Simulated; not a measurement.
# ZnBr₂: a phonon dispersion with imaginary modes

ZnBr₂, cubic, space group Fm3̄m (No. 225), a = 6.759 Å. Frequencies computed with PBE by linear response on a 4 × 4 × 4 mesh of wavevectors, at the computed lattice constants.

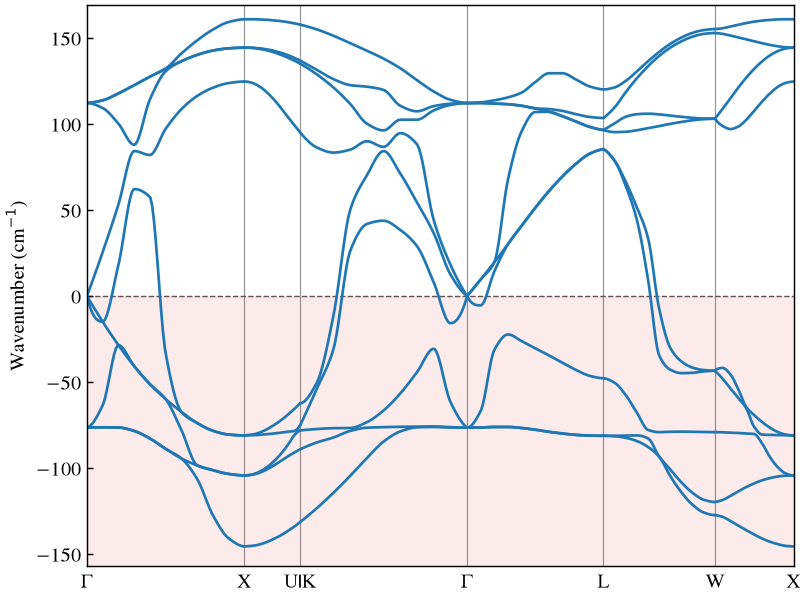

Imaginary frequencies are drawn below zero, as usual. Five branches dip below zero; the softest mode has 146i cm⁻¹, at X. In the harmonic approximation the energy therefore falls when the atoms are displaced along that mode, so this structure of ZnBr₂ isn't a minimum of the energy with PBE. In it Br has 100 % of the kinetic energy. Interpolated over the whole Brillouin zone, roughly 47 % of the modes are imaginary.

This is a hypothetical crystal: its structure was drawn up for calculations, not measured.

The run (DFPT phonons, PBE, ZnBr2, 3 atoms, k-mesh 12×12×12, cutoff 420 eV, q-mesh 4×4×4) took 9.3 min on 4 threads of Arm Neoverse V2, shared host.
